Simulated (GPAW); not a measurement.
## Ru chain with two Na atoms in line: current against bias, fitted and tested on a withheld row

System: Ru chain with two Na atoms in line, 14 Ru and 2 Na in the cell. Cell as run: a = 9.000, b = 9.000, c = 37.871 Å, angles 90.0, 90.0, 90.0°, 16 atoms. From the study “The basis that the transmission of a Ru chain with two Na atoms in line needs”.

Method: GPAW LCAO, PAW setups; Landauer transmission from Green's functions with principal layers (ASE), zero bias; GPAW LCAO, PAW setups; Landauer transmission from Green's functions with principal layers (ASE), zero bias (GPAW 26.7.0). Settings shared by all rows: DZP basis, PBE, grid spacing 0.2 Å, smearing width 0.1 eV, energies (-3, 3, 0.075) eV, broadening 0.0001 eV, 1×1×2 SCF mesh, 10 k-points along the leads, period 11.25 Å, temperature 77 K. The geometry was built from estimated bond lengths and not relaxed, so the numbers describe this model structure. The run had no spin polarisation, so a magnetic state, which chains and small molecules with open shells often have, wasn't tested. The currents use the zero-bias T(E) throughout, which holds only while the bias is small against the distance to the nearest feature.

Current through one cell, from the zero-bias transmission. not self-consistent under bias; the bias window is split evenly.

The table, with one value held back:

```tsv
bias (V)	current (μA)
0.1	7.0
0.2	13.9
0.5	33.8
1	63.0
1.5	?
2	107.4
```

Q: What current should the row at bias = 1.5 V hold? Fit a suitable law to the other rows.

**Law.** With a transmission fixed at zero bias and a window split evenly, the current is odd in the bias: the first term is the conductance and the next ones follow the change of the transmission across the window. In symbols, I = c1 V + c3 V³ + c5 V⁵, with current in μA.

**Fit.** Least squares on 5 rows gives c1 = 69.482, c3 = -7.3364 and c5 = 0.84776.

```tsv
bias (V)	computed	fit	computed − fit
0.1	7.0	6.94	0.06
0.2	13.9	13.84	0.06
0.5	33.8	33.85	-0.05
1	63.0	62.99	0.01
2	107.4	107.40	0.00
```

In this fit the linear term is a conductance of 0.897 G₀ (G₀ = 77.48 μS).

**Prediction.** At bias = 1.5 V the law predicts 85.90 μA. The computed value is 87.4 μA, 1.50 above the prediction (1.7 % of it). The row lies between fitted rows, so this is an interpolation. The miss is 34 times the rms residual of the fit, 0.04.

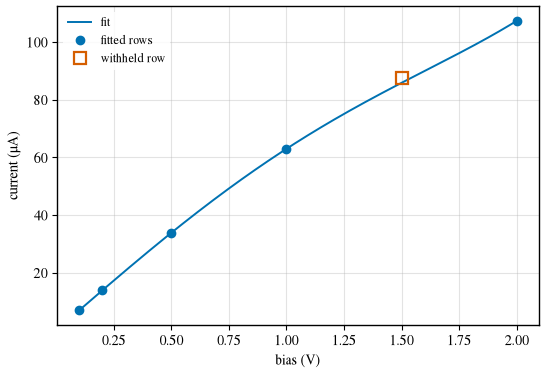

The rows, the fitted law and the withheld row.

The run (GPAW, transmission, PBE, LCAO, NaRu7, 16 atoms, k-mesh 1×1×2, basis dzp, transverse mesh 1×1) took 7.1 min on 1 thread of Arm Neoverse N1, shared host.

[Logs are printed without paths, hosts, clocks, repeated set-up lines and the standing remarks that a program may print on its own settings, such as how far it seeks lower states.]

[Hosts, paths, dates, database ids (printed as entryN), source tags and the programs' standing remarks are cut or masked in the printed files.]
